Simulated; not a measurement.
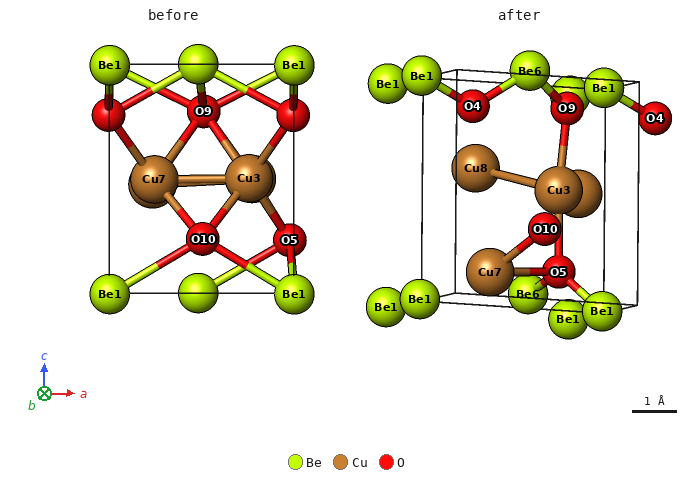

The structure of a crystal of BeCu$_{2}$O$_{2}$ (built on the BaCu2S2-139 type type) before (left) and after (right) a relaxation, at one scale.

A ball-and-stick model of the cell of the calculation, reduced to other axes, seen along the b axis. Lengths and directions refer to the drawn axes.

Case: shaken.

The calculation used an electronic-structure code, DFT, PBEsol, plane waves, PAW.

Input file:
```yaml
crystal:
  lattice:
    - [-1.5668232547, 1.5660604789, 5.3044358283]
    - [1.5696185711, -1.5770755655, 5.3084483457]
    - [3.0202152884, 3.0407199101, -10.6152723716]
  atoms:
    - { symbol: Be, position: [0.0024604809, -0.005093872, -0.0034822161] }
    - { symbol: Cu, position: [0.7171367568, 0.2367960948, 0.2266400535] }
    - { symbol: Cu, position: [0.2415687116, 0.741054471, 0.2423019665] }
    - { symbol: O, position: [0.5949525554, 0.6327859047, 0.0030451648] }
    - { symbol: O, position: [0.4006789994, 0.4091383225, 0.0208528596] }
    - { symbol: Be, position: [0.0206616641, 0.0131904111, 0.517200121] }
    - { symbol: Cu, position: [0.7539558454, 0.2580527415, 0.7543601881] }
    - { symbol: Cu, position: [0.2645681219, 0.7896165808, 0.7649470884] }
    - { symbol: O, position: [0.5807540457, 0.6002113775, 0.4876258735] }
    - { symbol: O, position: [0.3617526682, 0.3874279038, 0.4931139864] }
kpoints:
  mp_grid: { grid: [6, 6, 6] }
hamiltonian:
  xc: pbesol
scf:
  occupations: { method: fermi_dirac, width: 0.05 }
relax:
  f_tol: 0.01
  cell: {}
  max_steps: 120
```

Launched with:
```bash
dft run input.yaml --threads 2 --pin off --max-ram 2211MiB --backend cpu --events-out ev --progress --plain --runs-dir out
```

Question: Summarise the run.

Answer: The run was cut off at its time limit before the relaxation converged, so the last structure is only a point on the way. Cu7 moves most relative to the cell: 2.25 Å roughly along [0 −1 −1]. By element the largest moves are Cu 2.25 Å, Be 1.53 Å, O 1.35 Å. Cell: a 4.280 → 4.305 Å (+0.6 %), b 4.440 → 4.761 Å (+7.2 %), c 5.748 → 5.778 Å (+0.5 %), α 112.6° → 118.2°, β 90.0° → 88.5°, γ 90.1° → 109.5°. Volume −3.6 %. Near-neighbour distances that change, for instance: Cu7–O9 5.003 → 1.931 Å, Be1–O9 2.428 → 4.798 Å, Cu7–O9 (another image) 2.225 → 4.417 Å, Cu3–Cu7 2.089 → 4.073 Å. New near contacts form, among them: Cu7–O9 (another periodic image) (5.00 → 1.93 Å), O5–Cu7 (another periodic image) (3.61 → 2.18 Å). Near contacts open, among them: Cu2–O5 (2.00 → 3.15 Å), Cu7–O9 (2.23 → 4.42 Å), O5–Cu7 (2.12 → 3.48 Å), O5–Cu8 (2.01 → 3.24 Å). Bond angles that change, for instance: Cu3–Cu2–Cu8 92.2° → 162.1°, Cu8–Cu2–Cu8 173.2° → 114.0°, Cu3–Cu2–O4 59.4° → 116.9°. The space group stays P1 (No. 1). Over 34 accepted moves (36 points after the start) the energy falls by 1306 meV per atom. Largest force component: 3.4 eV/Å at the start, 0.016 eV/Å at the end. The pressure goes from 7.32 to −0.03 GPa. The line search rejected the trial steps at points 25, 27 of the run, counted from 0. The run took 25 min on 2 threads of Arm Neoverse V2, on a shared host, peak memory 0.73 GiB.
